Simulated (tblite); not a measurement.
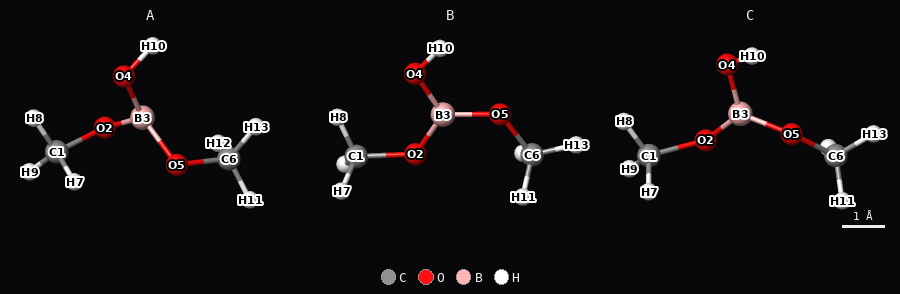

3 geometries from one relaxation of C₂H₇BO₃, in shuffled order. A ball-and-stick model, seen at a tilt.

The calculation used GFN2-xTB geometry optimisation, gas phase in tblite. 

Question: Order the frames from highest to lowest energy.

Answer: A, C, B. They are steps 0, 17, 67, at +2.455 eV, +0.604 eV relative to the last. O5 moves most after the best rigid fit: 1.33 Å. By element the largest moves are O 1.33 Å, H 0.83 Å, B 0.29 Å, C 0.25 Å. Near-neighbour distances that change, for instance: B3–O4 1.481 → 1.365 Å, B3–O5 1.474 → 1.366 Å, O2–B3 1.451 → 1.357 Å, O4–H10 1.002 → 0.956 Å. Among the angles between lasting bonds that change: B3–O5–C6 105.3° → 121.5°, B3–O4–H10 104.1° → 112.8°, O5–C6–H12 104.6° → 110.7°. Groups turn about O5–C6 by about 95°, C1–O2 by about 60°. Over 67 geometry steps the energy falls by 2.455 eV.

Timing: the GFN2-xTB geometry optimisation behind this (13 atoms in its input) took 0.48 s of wall time on one thread of Arm Neoverse N1, with a peak memory of 0.18 GiB. The host was shared, so the time is rough.
